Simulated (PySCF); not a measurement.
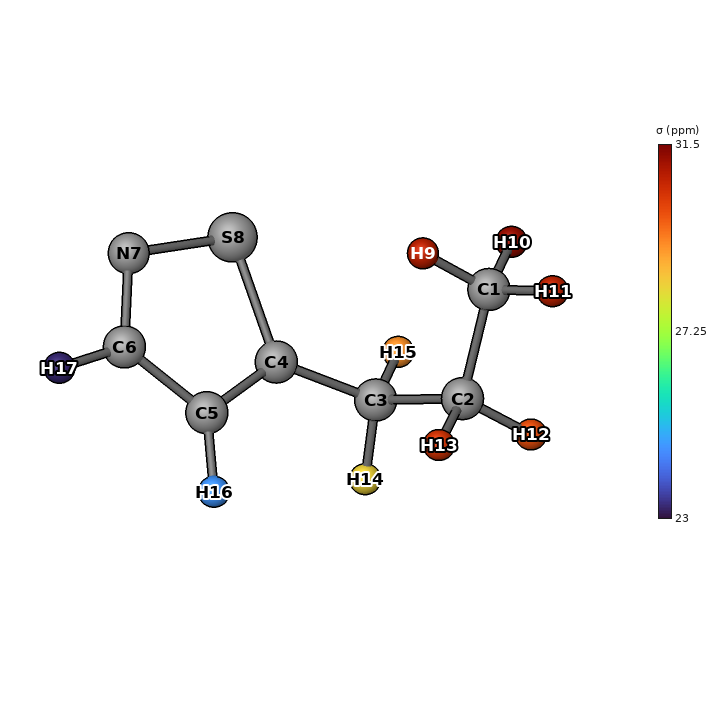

Atoms are coloured by their isotropic NMR shieldings (H only, the others grey). Geometry: an end point of a reaction path computed with GFN2-xTB. Level of theory: GIAO PBE0/pcSseg-1 NMR shielding, non-relativistic, gas phase (PySCF 2.14.0).

List the isotropic NMR shieldings of the H atoms.

| atom | σ (ppm) |
| --- | --- |
| H9 | 30.73 |
| H10 | 31.14 |
| H11 | 30.65 |
| H12 | 29.94 |
| H13 | 30.31 |
| H14 | 28.28 |
| H15 | 29.17 |
| H16 | 24.66 |
| H17 | 23.28 |

Timing: the PBE0/pcSseg-1 NMR shielding run behind this (17 atoms in its input) took 26 s of wall time on one thread of AMD EPYC 7B13, with a peak memory of 0.78 GiB. The host was shared with other jobs, which can slow a run.
